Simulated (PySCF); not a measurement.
## Run report: SiH$_{3}$F$_{3}$, frequency calculation

System: SiH$_{3}$F$_{3}$.
Method: RKS PBE0-D4/def2-TZVP, density fitting (PySCF 2.14.0).

The geometry is a transition state. The reaction was set up to form Si1–H7 and F2–H6 and to break Si1–F2 and H6–H7 (atoms counted from 1 in the order of the input); sticks are drawn by distance alone. The geometry comes from this level: PBE0-D4/def2-TZVP.

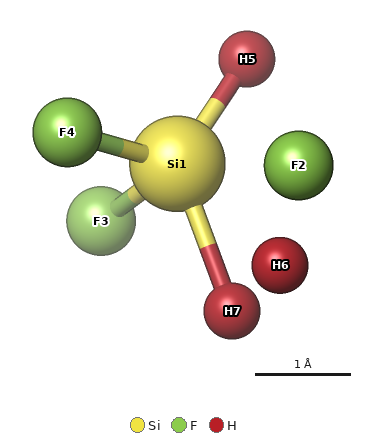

The structure as given in the input (ball-and-stick view, seen at a tilt; atoms are numbered from 1 in the order of the input). Bond lengths as drawn: F–Si 1.58 to 1.60 Å and H–Si 1.46 to 1.66 Å.

## Input
```python
import json, numpy as np
from pyscf import gto, scf, dft, mp, cc
EV, BOHR = 27.211386245988, 0.529177210903
mol = gto.M(atom="""
Si -0.165476 0.347375 -0.180192
F 1.354378 -0.296753 0.757805
F -1.513422 0.219214 -1.034837
F -0.648772 1.144345 1.092277
H 0.726231 1.007343 -1.132289
H 0.556830 -1.123956 0.472632
H -0.309870 -1.297568 0.024503
""", basis="def2-tzvp", charge=0, spin=0, max_memory=8670, verbose=0)
def mean_field(mol, dm=None):
    mf = dft.RKS(mol, xc="pbe0").density_fit()
    mf.conv_tol = 1e-9; mf.grids.level = 4
    mf.kernel(dm0=dm)
    if not mf.converged: mf = mf.newton().run(mf.mo_coeff, mf.mo_occ)
    assert mf.converged
    return mf
def d4(mol):
    from pyscf.dispersion.dftd4 import DFTD4Dispersion
    real = gto.M(atom=[(mol.atom_pure_symbol(i), mol.atom_coord(i)) for i in range(7)], unit='B', charge=mol.charge, spin=None, basis='def2-svp', verbose=0)
    r = DFTD4Dispersion(real, xc="pbe0", atm=True).get_dispersion(grad=True); return r["energy"], r["gradient"]
def energy_and_gradient(mol, dm=None):
    mf = mean_field(mol, dm); e, g = d4(mol)
    return mf, (mf.e_tot + e) * EV, (mf.nuc_grad_method().kernel()[:7] + g) * EV / BOHR
out = {}
from pyscf.hessian import thermo
mf = mean_field(mol); n = mol.natm; h = mf.Hessian().kernel(); x0 = mol.atom_coords()
for i in range(n):
    for a in range(3):
        g = []
        for s in (1, -1):
            x = x0.copy(); x[i, a] += s * 0.005; g.append(d4(mol.set_geom_(x, unit='B', inplace=False))[1])
        h[i, :, a, :] += (g[0] - g[1]) / 0.01
for i in range(n): h[i, i] -= h[i].sum(0)  # translational sum rule: the analytic Hessian lacks the grid's response
w = thermo.harmonic_analysis(mol, h, imaginary_freq=False)['freq_wavenumber']; r = w[w > 0] * 1.239842e-4; T = [298.15, 498.15, 698.15, 898.15]
print("Vibrations: " + " ".join(f"{a:.2f}" for a in w) + f" cm⁻¹, zero-point energy {r.sum() / 2:.6f} eV")
A = [r.sum() / 2 + 8.617333e-5 * t * np.log(1 - np.exp(-r / 8.617333e-5 / t)).sum() for t in T]
out.update(energy=(mf.e_tot + d4(mol)[0]) * EV, converged=True, hessian=(h.transpose(0, 2, 1, 3).reshape(3 * n, -1) * EV / BOHR**2).round(5).tolist(), temperatures=T, free_energy=A)
out['s2'] = mf.spin_square()[0]; out['nelec'] = mol.nelec
print(f"Total energy {out['energy']:.6f} eV, <S^2> {out['s2']:.4f}")
json.dump(out, open("out.json", "w"), default=float)
```

Run on 4 threads of Arm Neoverse N1, 23 GiB of memory available, shared host.

Run as:
```bash
OMP_NUM_THREADS=4 python run.py
```

## Log
```
Vibrations: -1031.07 170.41 315.73 343.74 464.18 635.34 760.09 874.49 955.50 1002.98 1148.89 1246.84 1919.31 2064.99 2346.40 cm⁻¹, zero-point energy 0.883318 eV
Total energy -16072.300955 eV, <S^2> 0.0000
```

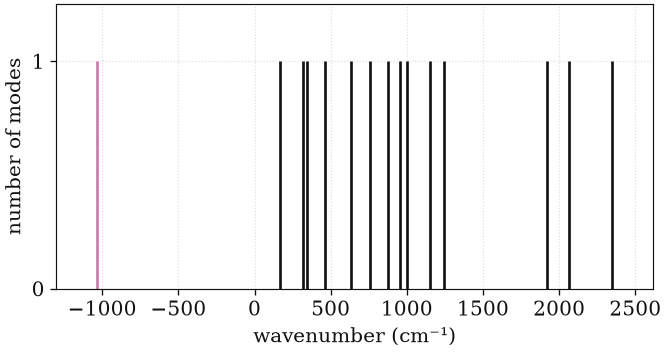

Harmonic vibrational wavenumbers from the force constants; neighbouring modes closer than 15 cm⁻¹ are counted in one stick, and imaginary ones are drawn at negative wavenumbers. 15 modes from 1031i to 2346 cm⁻¹, 1 imaginary beyond 8i (1031i cm⁻¹): a first-order saddle point, if the geometry is stationary.

## Summary

| quantity | value |
| --- | --- |
| outcome | converged |
| total energy | −16072.3010 eV |
| wall time | 3.4 min (CPU time 12 min) |
| peak memory | 2 GiB |
